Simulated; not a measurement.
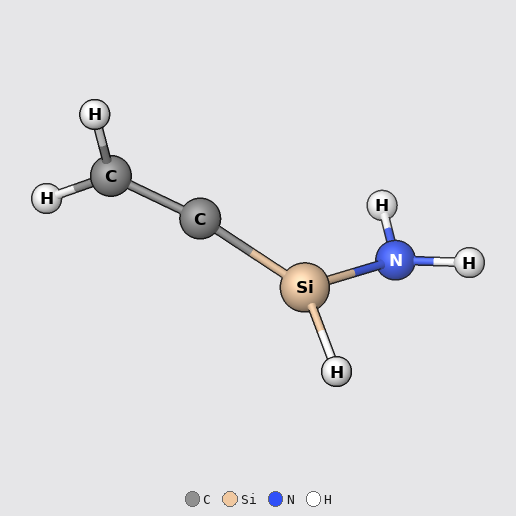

Computed geometry: PBE-D4/def2-SVP optimisation. No frequency run is at hand to confirm it as a minimum. Level of theory: RKS PBE-D4/def2-SVP.

What does the calculation give?

The species is C2H5NSi.
- dipole moment: 1.93 D
- dispersion correction: −16.2 kJ/mol

The run behind this (9 atoms in its input) took 40 s (wall time) on 2 threads of Arm Neoverse V1. The host was shared with other jobs. The program was a development build.
